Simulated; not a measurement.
# The H-SiC-H chair bilayer (AA) between two gates, part 2 of 3

How do the bands of the H-SiC-H chair bilayer (AA) follow a displacement field between two gates?

Plane-wave DFT, PBE-D3(BJ), built-in PAW.

So far. Step 2 (Relaxation): The lattice constant a goes from 3.086 to 3.109 Å.

## 3. Gated layer, displacement field 0

The slab is cut off from its images along the normal. Two sheets of opposite charge stand for the gates, so the stack stays neutral in a displacement field; barriers ahead of the sheets keep electrons from leaking to them. The uncharged case sets the zero.

The cell differs from the one that the last finished run ended in (c 48.027 → 46.511 Å).

Input file input.yaml:

```yaml
crystal:
  lattice:
    - [3.1088827769, 0.0, 0.0]
    - [-1.5544413884, 2.6923714622, 0.0]
    - [0.0, 0.0, 46.5106108201]
  atoms:
    - { symbol: H, position: [0.6666666667, 0.3333333333, 0.4138840506] }
    - { symbol: C, position: [0.6666666667, 0.3333333333, 0.4376681662] }
    - { symbol: Si, position: [0.3333333333, 0.6666666667, 0.4500810848] }
    - { symbol: H, position: [0.3333333333, 0.6666666667, 0.4821972645] }
    - { symbol: H, position: [0.6666666667, 0.3333333333, 0.5178190789] }
    - { symbol: C, position: [0.6666666667, 0.3333333333, 0.5415753806] }
    - { symbol: Si, position: [0.3333333333, 0.6666666667, 0.5539561678] }
    - { symbol: H, position: [0.3333333333, 0.6666666667, 0.5861159494] }
  periodic: [true, true, false]
  symmetry: { detect: true }
kpoints:
  mp_grid: { grid: [30, 30, 1] }
  band_path:
    path: [[0, 0, 0], [0.5, 0, 0], [0.33333333, 0.33333333, 0], [0, 0, 0]]
    npoints: 16
hamiltonian:
  xc: pbe
  dispersion: d3bj
scf:
  occupations: { method: fermi_dirac, width: 0.05 }
  convergence: { dr2_threshold: 1.0e-10 }
output:
  forces: true
  eigenvalues: true
  dos: { projected: true, e_range: [-3, 3], de: 0.01 }
  write_potential: true
  write_density: true
  volumetric_format: npy
  elf: true
external_charges:
  - { charge: 0, barrier: 10, axis: 3, height: 29.761, sigma: 0.25 }
  - { charge: 0, barrier: 10, axis: 3, height: 16.75, sigma: 0.25 }
```

Run with:

```console
$ dft run input.yaml --threads 2 --pin off --max-ram 3072MiB --backend cpu --events-out ev --progress --plain --runs-dir out
```

Numbers of over 12 decimals in the logs are rounded to 6 here.

Output:

```text
[...]
Crystal: 8 atoms, lattice volume = 389.306 Å³
Basis set: ecut = 420 eV, 7547 PW (Γ), exchange–correlation on 48×48×640 points (8 copies of the dense FFT grid, shifted against one another)
Bands: 18, of which v1, the nominal top of the filled ones, is band 10 counted from 1 (9 counted from 0)
Symmetry: 6 space group operations
[...]
k-points: 91 of 900 (time reversal used)
[...]
SCF iter   1: F=—  HF=-1838.818594 eV  |F-HF|=—  |Δ(HF+E_count)|=         —  Δρ=1.79e-3  dr2=4.79e-2  ethr=1.77e-3  ⟨swp⟩=13.7  Hψ=18587  notcnv=0  defer=66
[...]
SCF iter  10: F=-1838.802596 eV  HF=-1838.802596 eV  |F-HF|=1.59e-11  |Δ(HF+E_count)|=  3.30e-11  Δρ=1.08e-7  dr2=4.97e-11  ethr=1.00e-12  ⟨swp⟩=21.9  Hψ=17873  notcnv=0
SCF 1 converged in 10 iterations: F = -1838.802596 eV  dr2 = 4.97e-11
[...]
NSCF: frozen V_eff on 49 k-points
WARN: The output density's exchange-correlation potential varies sharply where the density is thin. Do not read a vacuum level from v_tot or v_xc, or from such a field of the output density. On a cell that repeats whose density bears no net charge and no dipole along the vacuum's axis use v_es (v_loc + v_h of the components); under efield.dipole_correction with no amplitude use v_es + v_field, which holds any externa [...]
SCF converged after 10 iterations
Free energy (F): -1838.802596 eV
[...]
Internal energy: -1838.802596 eV  (E = F + TS)
E sigma→0 (E₀):  -1838.802596 eV
Fermi energy:    -3.310770 eV
[...]
--- Forces (eV/Å), atoms and charges each counted from 1 ---
  atom   1  H     -0.00000000    -0.00000000     0.00778764
  atom   2  C     -0.00000000     0.00000000    -0.00432496
  atom   3  Si     0.00000000    -0.00000000     0.00381453
  atom   4  H      0.00000000     0.00000000    -0.00134787
  atom   5  H     -0.00000000    -0.00000000    -0.00062500
  atom   6  C     -0.00000000    -0.00000000     0.00114486
  atom   7  Si     0.00000000    -0.00000000     0.00100242
  atom   8  H     -0.00000000     0.00000000    -0.00912922
  external charge   1     0.00000000     0.00000000     0.00787173
  external charge   2     0.00000000     0.00000000    -0.00619238
  max |Σ_I F_I| component, the external charges' with the atoms': 1.75e-6 eV/Å
--- Band table (eV; the first three rows and the last of 91) ---
  k-point 0: bands = [... 6 lower, -6.1707, -6.1707, -4.4968, -4.4968, -1.5496, -0.3454, 0.9636, 1.3131, ... 4 higher]
  k-point 1: bands = [... 6 lower, -6.2668, -6.1951, -4.5939, -4.5213, -1.5314, -0.2750, 0.9742, 1.3742, ... 4 higher]
  k-point 2: bands = [... 6 lower, -6.5307, -6.2660, -4.8660, -4.5922, -1.4789, -0.0963, 0.9884, 1.5344, ... 4 higher]
  k-point 90: bands = [... 6 lower, -9.0317, -8.4611, -8.3735, -6.6221, -0.9910, 0.7966, 0.8425, 0.9674, ... 4 higher]
```

It took 1.8 min on 2 threads of Arm Neoverse N1, shared host; peak memory 0.94 GiB.

Reading the cycles: dr2 is the Hartree energy of the density residual (eV), the measure of convergence; HF is the Harris–Foulkes estimate of the energy, which meets the free energy F at convergence.

This step gave:

```
gap on the k-mesh                                                                   : 2.389 eV
gap along the path                                                                  : 2.389 eV
smallest direct gap along the path                                                  : 2.947 eV
gap, the smaller of path and mesh                                                   : 2.389 eV
potential beyond the upper barrier and gate, less the barrier, from the Fermi level : 5.034 eV
```

Running mean over a fixed 2.8 Å (it still follows the layers) of the planar mean; beyond a gate it holds the 10 eV model barrier. The electron's electrostatic potential energy less the Fermi level by z:

```
z (Å)  electron's electrostatic potential energy less the Fermi level (eV)
  5.0                                                                 11.6
  7.5                                                                 11.6
 10.0                                                                 11.6
 12.5                                                                 11.6
 15.0                                                                 11.6
 17.5                                                                 3.74
 20.0                                                                -7.97
 22.5                                                                -1.11
 25.0                                                                -6.86
 27.5                                                                 1.84
 30.0                                                                 10.9
 32.5                                                                 15.0
 35.0                                                                 15.0
 37.5                                                                 15.0
 40.0                                                                 15.0
 42.5                                                                 15.0
```

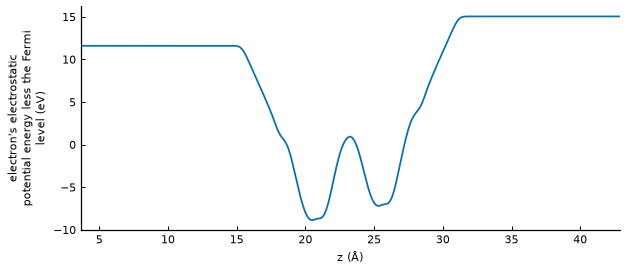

Electron's electrostatic potential energy less the Fermi level, plotted against z.

The density of states has structure finer than the step of the table below, so its rows give means over 0.25 eV, whole bins alone (the curve runs from -3 to 3 eV). Peaks (eV: height): 2.260: 3.05, 2.320: 3.98, 2.830: 1.33.

Density of states against energy, zero at the Fermi level of the run, which the smearing sets inside the gap; means over each step:

```
energy (eV)  density of states (states/eV a cell)
      -2.75                                  1.40
      -2.50                                 0.853
      -2.25                                 0.676
      -2.00                                 0.574
      -1.75                                 0.508
      -1.50                                 0.457
      -1.25                                 0.308
      -1.00                                     0
      -0.75                                     0
      -0.50                                     0
      -0.25                                     0
       0.00                                     0
       0.25                                     0
       0.50                                     0
       0.75                                     0
       1.00                                     0
       1.25                                 0.376
       1.50                                 0.652
       1.75                                 0.967
       2.00                                  1.48
       2.25                                  2.40
       2.50                                  1.39
       2.75                                 0.925
```

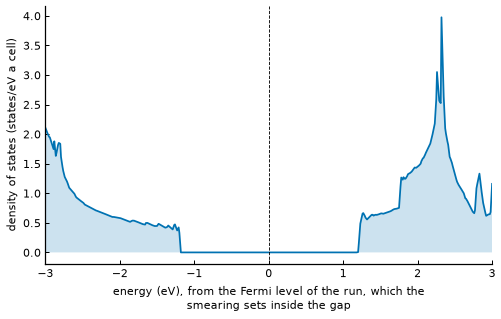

Density of states, plotted against energy.

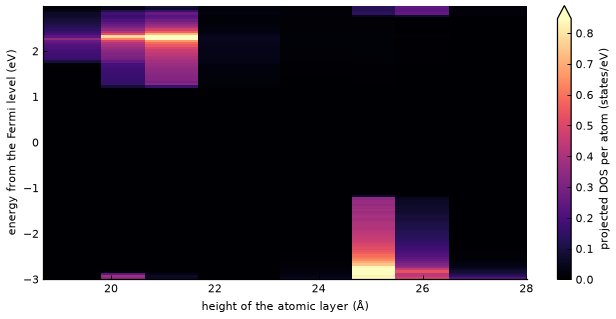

Projected DOS per atom over height of the atomic layer and energy from the Fermi level. Layers: H C Si H H C Si H from below.

The electronic bands at the labelled points (eV, zero at the Fermi level of the run, which the smearing sets inside the gap):

```
point  band 7  band 8  band 9  band 10  band 11  band 12  band 13  band 14
    Γ   -2.86   -2.86   -1.19    -1.19     1.76     2.97     4.27     4.62
    M   -5.10   -4.48   -3.43    -2.80     1.20     2.77     3.34     4.08
    K   -5.72   -5.15   -5.06    -3.31     2.32     4.11     4.15     4.28
    Γ   -2.86   -2.86   -1.19    -1.19     1.76     2.97     4.27     4.62
```

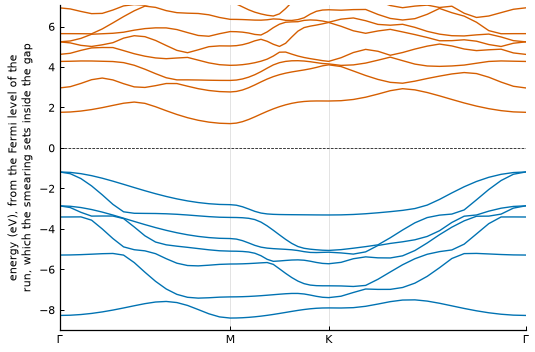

Electronic bands along the path; lines of filled and empty bands in two colours.

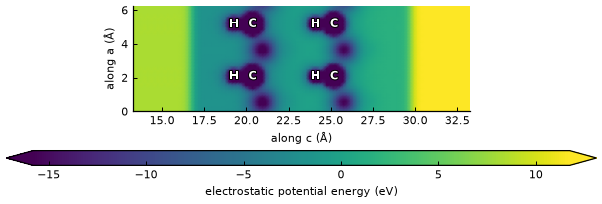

Electrostatic potential energy in the ca plane at fractional y = 0.333, with atoms of H and C within 0.2 Å of it. With pseudopotentials it is smooth inside the atoms' cores, unlike the true potential. The far vacuum is left out of the map.

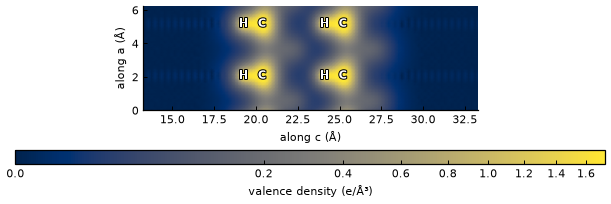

Valence density in the ca plane at fractional y = 0.333, with atoms of H and C within 0.2 Å of it. It is the smooth field of the valence electrons, not physical close to the nuclei. The colour scale is stretched toward low values. The far vacuum is left out of the map.

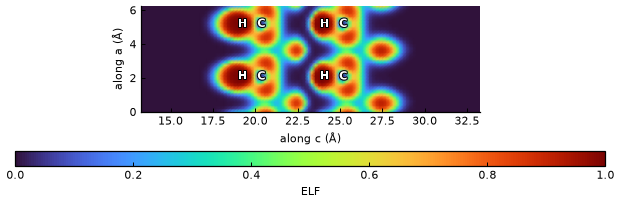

ELF in the ca plane at fractional y = 0.333, with atoms of H and C within 0.2 Å of it. It is the smooth field of the valence electrons, not physical close to the nuclei. The far vacuum is left out of the map.

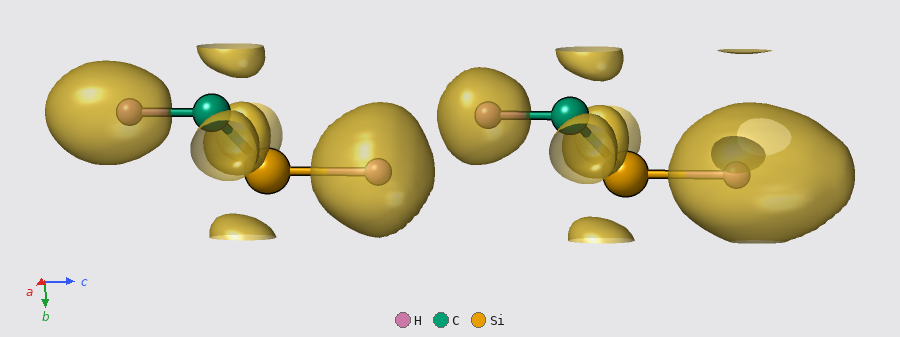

Surface of ELF = 0.85.

The gap, the smaller of path and mesh, is 2.389 eV.

## 4. Gated layer, displacement field 0.543 V/nm

input.yaml, as its differences from that of step 3:

```diff
@@ -30,3 +30,2 @@
   eigenvalues: true
-  dos: { projected: true, e_range: [-3, 3], de: 0.01 }
   write_potential: true
@@ -34,5 +33,6 @@
   volumetric_format: npy
-  elf: true
 external_charges:
   - { charge: 0, barrier: 10, axis: 3, height: 29.761, sigma: 0.25 }
+  - { charge: -0.002511, axis: 3, height: 31.261, sigma: 0.33 }
   - { charge: 0, barrier: 10, axis: 3, height: 16.75, sigma: 0.25 }
+  - { charge: 0.002511, axis: 3, height: 15.25, sigma: 0.33 }
```

Output:

```text
[...]
Crystal: 8 atoms, lattice volume = 389.306 Å³
Basis set: ecut = 420 eV, 7547 PW (Γ), exchange–correlation on 48×48×640 points (8 copies of the dense FFT grid, shifted against one another)
Bands: 18, of which v1, the nominal top of the filled ones, is band 10 counted from 1 (9 counted from 0)
Symmetry: 6 space group operations
[...]
k-points: 91 of 900 (time reversal used)
[...]
SCF iter   1: F=—  HF=-1843.879282 eV  |F-HF|=—  |Δ(HF+E_count)|=         —  Δρ=5.81e-2  dr2=1.64e1  ethr=3.10e-3  ⟨swp⟩=15.0  Hψ=20405  notcnv=0  defer=13
[...]
SCF iter  13: F=-1838.793327 eV  HF=-1838.793327 eV  |F-HF|=2.27e-13  |Δ(HF+E_count)|=  5.68e-12  Δρ=1.09e-7  dr2=4.00e-11  ethr=1.00e-12  ⟨swp⟩=26.2  Hψ=20274  notcnv=0
SCF 1 converged in 13 iterations: F = -1838.793327 eV  dr2 = 4.00e-11
[...]
SCF converged after 13 iterations
Free energy (F): -1838.793327 eV
[...]
Internal energy: -1838.793327 eV  (E = F + TS)
E sigma→0 (E₀):  -1838.793327 eV
Fermi energy:    -3.312499 eV
[...]
--- Forces (eV/Å), atoms and charges each counted from 1 ---
  atom   1  H     -0.00000000    -0.00000000     0.00432521
  atom   2  C      0.00000000     0.00000000    -0.01571357
  atom   3  Si     0.00000000    -0.00000000     0.02441563
  atom   4  H      0.00000000     0.00000000    -0.00640855
  atom   5  H     -0.00000000     0.00000000    -0.00376235
  atom   6  C      0.00000000     0.00000000    -0.01165528
  atom   7  Si     0.00000000    -0.00000000     0.02263800
  atom   8  H      0.00000000     0.00000000    -0.01511632
  external charge   1     0.00000000     0.00000000     0.00766859
  external charge   2     0.00000000     0.00000000    -0.00006822
  external charge   3     0.00000000     0.00000000    -0.00638361
  external charge   4     0.00000000     0.00000000     0.00006808
  max |Σ_I F_I| component, the external charges' with the atoms': 7.61e-6 eV/Å
--- Band table (eV; the first three rows and the last of 91) ---
  k-point 0: bands = [... 6 lower, -6.2163, -6.2163, -4.4592, -4.4592, -1.6437, -0.3935, 0.9697, 1.3501, ... 4 higher]
  k-point 1: bands = [... 6 lower, -6.3122, -6.2407, -4.5562, -4.4836, -1.6256, -0.3231, 0.9797, 1.4111, ... 4 higher]
  k-point 2: bands = [... 6 lower, -6.5685, -6.3116, -4.8283, -4.5545, -1.5733, -0.1442, 0.9924, 1.5686, ... 4 higher]
  k-point 90: bands = [... 6 lower, -8.9931, -8.4266, -8.4050, -6.5715, -1.0263, 0.8101, 0.8404, 0.9288, ... 4 higher]
```

Run time: 2 min. Hardware: 2 threads; peak memory 0.93 GiB.

This step gave:

```
gap on the k-mesh                                                                   : 2.310 eV
gap along the path                                                                  : 2.310 eV
smallest direct gap along the path                                                  : 2.815 eV
gap, the smaller of path and mesh                                                   : 2.310 eV
potential beyond the upper barrier and gate, less the barrier, from the Fermi level : 5.290 eV
```

The electronic bands at the labelled points (eV, zero at the Fermi level of the run, which the smearing sets inside the gap):

```
point  band 7  band 8  band 9  band 10  band 11  band 12  band 13  band 14
    Γ   -2.90   -2.90   -1.15    -1.15     1.67     2.92     4.28     4.66
    M   -5.12   -4.52   -3.38    -2.76     1.16     2.79     3.31     4.05
    K   -5.68   -5.11   -5.09    -3.26     2.29     4.12     4.15     4.24
    Γ   -2.90   -2.90   -1.15    -1.15     1.67     2.92     4.28     4.66
```

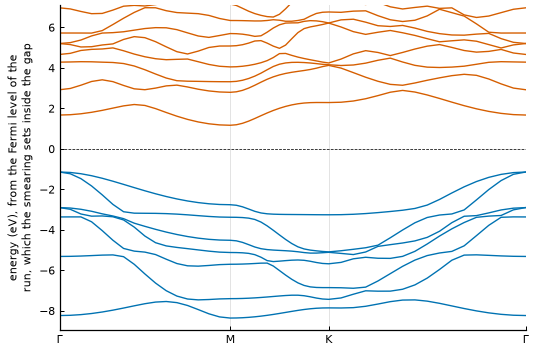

Electronic bands along the path; lines of filled and empty bands in two colours.

The gap, the smaller of path and mesh, is 2.310 eV.

## 5. Gated layer, displacement field 1.09 V/nm

input.yaml, as its differences from that of step 4:

```diff
@@ -35,4 +35,4 @@
   - { charge: 0, barrier: 10, axis: 3, height: 29.761, sigma: 0.25 }
-  - { charge: -0.002511, axis: 3, height: 31.261, sigma: 0.33 }
+  - { charge: -0.005022, axis: 3, height: 31.261, sigma: 0.33 }
   - { charge: 0, barrier: 10, axis: 3, height: 16.75, sigma: 0.25 }
-  - { charge: 0.002511, axis: 3, height: 15.25, sigma: 0.33 }
+  - { charge: 0.005022, axis: 3, height: 15.25, sigma: 0.33 }
```

Output:

```text
[...]
Crystal: 8 atoms, lattice volume = 389.306 Å³
Basis set: ecut = 420 eV, 7547 PW (Γ), exchange–correlation on 48×48×640 points (8 copies of the dense FFT grid, shifted against one another)
Bands: 18, of which v1, the nominal top of the filled ones, is band 10 counted from 1 (9 counted from 0)
Symmetry: 6 space group operations
[...]
k-points: 91 of 900 (time reversal used)
[...]
--- Band table (eV; the first three rows and the last of 91) ---
  k-point 0: bands = [... 6 lower, -6.2621, -6.2621, -4.4218, -4.4218, -1.7387, -0.4418, 0.9736, 1.3865, ... 4 higher]
  k-point 1: bands = [... 6 lower, -6.3577, -6.2865, -4.5189, -4.4463, -1.7206, -0.3714, 0.9830, 1.4475, ... 4 higher]
  k-point 2: bands = [... 6 lower, -6.5853, -6.3574, -4.7910, -4.5171, -1.6683, -0.1924, 0.9942, 1.5962, ... 4 higher]
  k-point 90: bands = [... 6 lower, -8.9548, -8.4368, -8.3924, -6.5211, -1.0621, 0.7764, 0.8838, 0.8890, ... 4 higher]
[key lines of the parts left out:]
SCF converged after 13 iterations
Free energy (F): -1838.782834 eV
Fermi energy:    -3.314567 eV
```

It took 2 min on 2 threads; peak memory 0.94 GiB.

Electronic bands along the path, in eV, zero at the Fermi level of the run, which the smearing sets inside the gap:

```
point  band 7  band 8  band 9  band 10  band 11  band 12  band 13  band 14
    Γ   -2.95   -2.95   -1.11    -1.11     1.58     2.87     4.29     4.70
    M   -5.15   -4.56   -3.33    -2.72     1.12     2.81     3.30     4.01
    K   -5.64   -5.12   -5.08    -3.21     2.25     4.09     4.20     4.20
    Γ   -2.95   -2.95   -1.11    -1.11     1.58     2.87     4.29     4.70
```

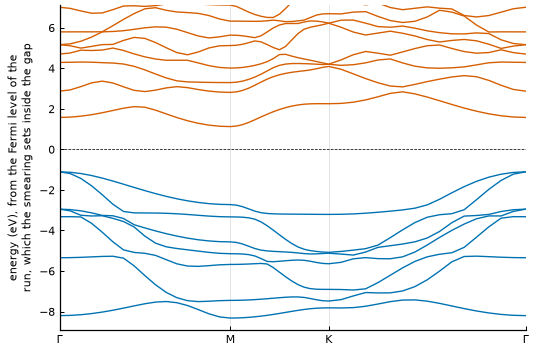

Electronic bands along the path; lines of filled and empty bands in two colours.

The gap, the smaller of path and mesh, is 2.231 eV.

## 6. Gated layer, displacement field 2.17 V/nm

input.yaml, as its differences from that of step 5:

```diff
@@ -30,2 +30,3 @@
   eigenvalues: true
+  dos: { projected: true, e_range: [-3, 3], de: 0.01 }
   write_potential: true
@@ -33,6 +34,7 @@
   volumetric_format: npy
+  elf: true
 external_charges:
   - { charge: 0, barrier: 10, axis: 3, height: 29.761, sigma: 0.25 }
-  - { charge: -0.005022, axis: 3, height: 31.261, sigma: 0.33 }
+  - { charge: -0.010044, axis: 3, height: 31.261, sigma: 0.33 }
   - { charge: 0, barrier: 10, axis: 3, height: 16.75, sigma: 0.25 }
-  - { charge: 0.005022, axis: 3, height: 15.25, sigma: 0.33 }
+  - { charge: 0.010044, axis: 3, height: 15.25, sigma: 0.33 }
```

Output:

```text
[...]
Crystal: 8 atoms, lattice volume = 389.306 Å³
Basis set: ecut = 420 eV, 7547 PW (Γ), exchange–correlation on 48×48×640 points (8 copies of the dense FFT grid, shifted against one another)
Bands: 18, of which v1, the nominal top of the filled ones, is band 10 counted from 1 (9 counted from 0)
Symmetry: 6 space group operations
[...]
k-points: 91 of 900 (time reversal used)
[...]
--- Band table (eV; the first three rows and the last of 91) ---
  k-point 0: bands = [... 6 lower, -6.3543, -6.3543, -4.3481, -4.3481, -1.9306, -0.5390, 0.9755, 1.4574, ... 4 higher]
  k-point 1: bands = [... 6 lower, -6.4472, -6.3788, -4.4452, -4.3726, -1.9127, -0.4685, 0.9838, 1.5180, ... 4 higher]
  k-point 2: bands = [... 6 lower, -6.5249, -6.4496, -4.7173, -4.4434, -1.8606, -0.2893, 0.9923, 1.5613, ... 4 higher]
  k-point 90: bands = [... 6 lower, -8.8792, -8.5011, -8.3250, -6.4212, -1.1349, 0.7053, 0.8060, 0.9697, ... 4 higher]
[key lines of the parts left out:]
SCF converged after 13 iterations
Free energy (F): -1838.758178 eV
Fermi energy:    -3.319727 eV
```

The job ended after 2 min (2 threads; peak memory 0.94 GiB).

The density of states has structure finer than the step of the table below, so its rows give means over 0.25 eV, whole bins alone (the curve runs from -3 to 3 eV). Peaks (eV: height): 1.960: 2.45, 2.190: 4.48, 2.680: 0.997.

The density of states by energy, zero at the Fermi level of the run, which the smearing sets inside the gap; means over each step:

```
energy (eV)  density of states (states/eV a cell)
      -2.75                                  1.78
      -2.50                                  1.13
      -2.25                                 0.778
      -2.00                                 0.635
      -1.75                                 0.550
      -1.50                                 0.486
      -1.25                                 0.441
      -1.00                                 0.145
      -0.75                                     0
      -0.50                                     0
      -0.25                                     0
       0.00                                     0
       0.25                                     0
       0.50                                     0
       0.75                                     0
       1.00                                 0.158
       1.25                                 0.626
       1.50                                  1.17
       1.75                                  1.47
       2.00                                  1.90
       2.25                                  1.80
       2.50                                 0.745
       2.75                                 0.742
```

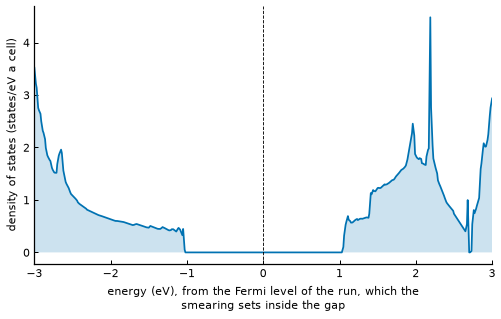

Density of states, plotted against energy.

The gap, the smaller of path and mesh, is 2.074 eV.

(Part 2 of 3 ends here.)

[Logs are printed without paths, hosts, clocks, repeated set-up lines and the standing remarks that a program may print on its own settings, such as how far it seeks lower states.]

[Hosts, paths, dates, database ids (printed as entryN), source tags and the programs' standing remarks are cut or masked in the printed files.]

[Maps of the electrostatic potential energy from the program leave out the sawtooth potential of an applied field or a dipole correction, so their vacuum need not be flat; planar profiles and work functions include it.]
